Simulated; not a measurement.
# Single-point calculation of Ge₃Pt

- system: Ge₃Pt (Pm-3m, 4 atoms in the cell)
- method: DFT PBE, scalar-relativistic, plane waves, PAW, no spin polarisation

The structure was made by swapping elements on the sites of another compound; it need not be a known phase. It belongs to a series of runs on one base structure; here: Cu3Au (L1_2) type (Pm-3m, No. 221). Figures and captions count atoms from 1; the log counts them from 0 in places.

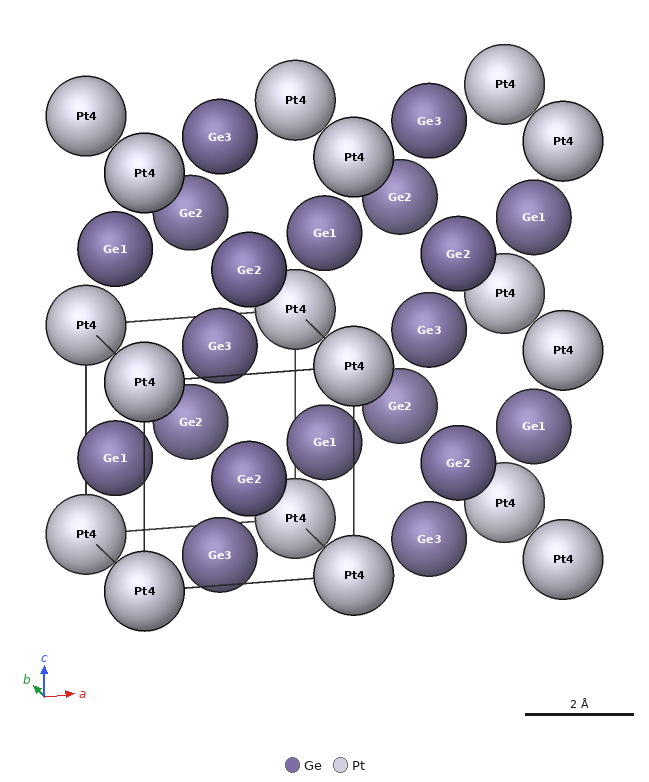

Figure 1. The structure as given in the input (spheres-only view of the cell of the calculation, repeated 2 × 1 × 2, seen slightly off an axis; atoms are numbered from 1 in the order of the input).

### Input
```yaml
crystal:
  lattice:
    - [4.0591999689, 0.0, 0.0]
    - [0.0, 4.0591999689, 0.0]
    - [0.0, 0.0, 4.0591999689]
  atoms:
    - { symbol: Ge, position: [0.0, 0.5, 0.5] }
    - { symbol: Ge, position: [0.5, 0.0, 0.5] }
    - { symbol: Ge, position: [0.5, 0.5, 0.0] }
    - { symbol: Pt, position: [0.0, 0.0, 0.0] }
basis:
  ecutwfc: 420
kpoints:
  mp_grid: { grid: [4, 4, 4] }
hamiltonian:
  xc: pbe
scf:
  occupations: { method: gaussian, width: 0.1 }
  lower_state_search: "off"
output:
  forces: true
  stress: true
  eigenvalues: true
```

Launched with:
```bash
dft run input.yaml --threads 1 --pin off --max-ram 2560MiB --backend cpu --events-out ev --progress --plain --runs-dir out
```

### What the program printed
```
Engine: dft, x86_64-unknown-linux-gnu
Pseudopotentials: kind: paw
Pseudopotential: Ge, paw, valence charge 14, recommended cutoff 420 eV (normal), Ge.paw
Pseudopotential: Pt, paw, valence charge 18, recommended cutoff 420 eV (normal), Pt.paw
Functional definition: PBE
  parameter kappa = 0.804
  parameter beta = 0.06672455060314922
  exchange = pbe_x(kappa = kappa, mu = beta*pi^2/3)
  correlation = pbe_c(beta = beta)
Crystal: 4 atoms, lattice volume = 66.884 Å³
Basis set: ecut = 420 eV, 1357 PW (Γ), exchange–correlation on 60×60×60 points (8 copies of the dense FFT grid, shifted against one another)
Bands: 36, of which v1, the nominal top of the filled ones, is band 30 counted from 1 (29 counted from 0)
Symmetry: 48 space group operations
Space group: Pm-3m (ITA 221), of the structure as read, at distance tolerance 4.1e-5 Å
k-points: 10 of 64
Non-local potential: Ge, projectors of the file, l = 0: 2, l = 1: 2, l = 2: 3, l = 3: 1
Non-local potential: Pt, projectors of the file, l = 0: 3, l = 1: 2, l = 2: 2, l = 3: 1
PAW form: soft (Blöchl's): semilocal exchange-correlation on the pseudo side does not see the compensation charge
PAW one-centre angular grid: Ge, 590 points (default); XC on 64 Gauss nodes
PAW one-centre angular grid: Pt, 590 points (default); XC on 64 Gauss nodes
Initial density: superposition of atomic densities (neutral atoms: chi_scale 0, normalization atom), corrected by the library's trained network
Initial wavefunctions: pseudopotential atomic-orbital guess
Functional: x = pbe(κ = 0.804, μ = 0.2195149727645171), c = pbe(β = 0.06672455060314922)
SCF iter   1: F=—  HF=-25407.274222 eV  |F-HF|=—  |Δ(HF+E_count)|=         —  Δρ=2.14e-3  dr2=1.56e-3  ethr=1.77e-3  ⟨swp⟩=5.9  Hψ=1241  notcnv=0  defer=2
preconditioner: auto → Kerker (q_TF=auto, 2.679 Å⁻¹)  [metal: Δε(μ)=0.084 eV  Ē_g=19.638 eV  σ=0.100 eV  W_gap=0.39  n_scr=18 (ndim 8)  ℏωp=32.7 eV  f_vac=0.000  D(μ)=3.96/eV (n_scr^D=32)]
SCF iter   2: F=—  HF=-25407.275583 eV  |F-HF|=—  |Δ(HF+E_count)|=   1.36e-3  Δρ=1.07e-3  dr2=4.03e-4  ethr=2.60e-6  ⟨swp⟩=2.3  Hψ=625  notcnv=0  defer=2
SCF iter   3: F=—  HF=-25407.275797 eV  |F-HF|=—  |Δ(HF+E_count)|=   2.15e-4  Δρ=5.74e-4  dr2=1.62e-4  ethr=6.72e-7  ⟨swp⟩=1.0  Hψ=351  notcnv=0  defer=2
SCF iter   4: F=—  HF=-25407.275842 eV  |F-HF|=—  |Δ(HF+E_count)|=   4.49e-5  Δρ=1.29e-4  dr2=9.08e-6  ethr=2.71e-7  ⟨swp⟩=3.0  Hψ=642  notcnv=0  defer=2
SCF iter   5: F=—  HF=-25407.275814 eV  |F-HF|=—  |Δ(HF+E_count)|=   2.85e-5  Δρ=6.24e-5  dr2=2.29e-6  ethr=1.51e-8  ⟨swp⟩=2.0  Hψ=596  notcnv=0  defer=2
SCF iter   6: F=—  HF=-25407.275814 eV  |F-HF|=—  |Δ(HF+E_count)|=   1.51e-7  Δρ=1.41e-5  dr2=1.38e-7  ethr=3.82e-9  ⟨swp⟩=2.0  Hψ=639  notcnv=0  defer=2
SCF iter   7: F=-25407.275814 eV  HF=-25407.275814 eV  |F-HF|=2.71e-9  |Δ(HF+E_count)|=   4.11e-9  Δρ=3.40e-6  dr2=1.02e-8  ethr=1.67e-10  ⟨swp⟩=5.8  Hψ=1223  notcnv=0
SCF 1 converged in 7 iterations: F = -25407.275814 eV  dr2 = 1.02e-8
  greatest PAW one-centre occupation: 1.000 electrons in one spin orbital (limit 2), on the Pt atom at site 3 (counted from 0), in its partial waves of l = 0
SCF converged after 7 iterations
Free energy (F): -25407.275814 eV
Harris-Foulkes:  -25407.275814 eV  (|F-HF|=2.71e-9)
Internal energy: -25407.256011 eV  (E = F + TS)
E sigma→0 (E₀):  -25407.265912 eV
Entropy (-TS):   -0.019803 eV (-4.951 meV/atom)
Fermi energy:    15.131899 eV
--- Per-component energies (eV) ---
  E_band       = -458.381014
  E_kinetic    = 974.274928
  E_local      = -7762.649018  (includes V_loc(G=0)·N_el)
  E_nonlocal   = 1447.270803
  E_hartree    = 3295.713915
  E_xc         = -491.132092
  E_vxc        = -499.765817  (∫ρ·V_xc dr)
  E_paw        = -15503.770633  (= ΣΔE_a)
  E_vpaw       = -1208.937988  (= ΣTr[D̂ρ^β])
  E_aug_tail   = 0.000727  (compensation charges beyond the density's cutoff)
  E_ewald      = -7366.964641
  E_smearing   = -0.019803  (= −TS)
  E_closure    = -0.000000  (closes the sum)
  Σ components = -25407.275814   (vs F -25407.275814, Δ=0.00e0)
--- Forces (eV/Å), atoms counted from 1 ---
  atom   1  Ge     0.00000000    -0.00000000    -0.00000000
  atom   2  Ge     0.00000000    -0.00000000     0.00000000
  atom   3  Ge     0.00000000     0.00000000     0.00000000
  atom   4  Pt    -0.00000000     0.00000000     0.00000000
  max |Σ_I F_I| component: 1.36e-28 eV/Å
--- Stress (GPa, compression-positive) ---
        7.415222       0.000000       0.000000
        0.000000       7.415222      -0.000000
       -0.000000      -0.000000       7.415222
  P = ⅓ Tr σ = 7.4152 GPa (74.152 kbar)
--- Band table (eV; the first three rows and the last of 10) ---
  k-point 0: bands = ["-83.2491", "-37.5061", "-37.5061", "-37.5061", "-9.8758", "-9.8758", "-9.8758", "-9.8595", "-9.8120", "-9.8120", "-9.7566", "-9.7566", "-9.7566", "-9.7213", "-9.7213", "-9.6905", "-9.6681", "-9.6681", "-9.6681", "1.5051", "8.5644", "8.5644", "11.0914", "11.0914", "11.0914", "11.9328", "11.9328", "11.9328", "13.6702", "13.6702", "14.5918", "17.9009", "17.9009", "17.9009", "20.7138", "20.7138"]
  k-point 1: bands = ["-83.2491", "-37.5072", "-37.5061", "-37.5061", "-9.8713", "-9.8479", "-9.8479", "-9.8406", "-9.8088", "-9.7956", "-9.7609", "-9.7564", "-9.7564", "-9.7365", "-9.7208", "-9.7042", "-9.6983", "-9.6983", "-9.6681", "2.0813", "6.5482", "9.0355", "10.5704", "10.5704", "11.4928", "11.9602", "12.3820", "12.8762", "12.8762", "14.1073", "17.2314", "17.2314", "17.4739", "18.0951", "18.2781", "20.1028"]
  k-point 2: bands = ["-83.2491", "-37.5083", "-37.5060", "-37.5060", "-9.8665", "-9.8156", "-9.8008", "-9.7896", "-9.7896", "-9.7706", "-9.7706", "-9.7705", "-9.7655", "-9.7624", "-9.7445", "-9.7445", "-9.7278", "-9.7193", "-9.6681", "3.4166", "4.2927", "10.2691", "10.2691", "10.3732", "10.4311", "11.9880", "12.1852", "14.3721", "14.3721", "14.7946", "15.2551", "15.2551", "15.6248", "18.4857", "21.3240", "21.3240"]
  k-point 9: bands = ["-83.2491", "-37.5079", "-37.5079", "-37.5079", "-9.8260", "-9.8260", "-9.8260", "-9.8253", "-9.8180", "-9.8180", "-9.8180", "-9.7389", "-9.7389", "-9.7380", "-9.7380", "-9.7380", "-9.6850", "-9.6850", "-9.6850", "6.3130", "6.3130", "6.3130", "8.7113", "10.0951", "10.0951", "10.0951", "12.4534", "12.4534", "12.7767", "13.6031", "13.6031", "13.6031", "22.7965", "22.7965", "22.7965", "22.8495"]
```

### Results in brief

- outcome: converged
- space group (tolerance 0.01 Å): Pm-3m (221)
- electrons treated: 60
- free energy: −25407.2758 eV
- Fermi energy: 15.132 eV
- gap on the k-point mesh: none (metallic)
- pressure: 7.42 GPa
- largest force (length of the vector): under 0.001 eV/Å
- hardware: 1 thread of Intel Xeon @ 2.90GHz (Ice Lake), 192 GiB of memory available, shared host
- wall time: 1.6 s
- peak memory: 0.37 GiB

### Remarks

Spin–orbit coupling is left out, which matters for Pt. The cell is under a pressure of 7.4 GPa at this level, so it is not at its equilibrium volume.
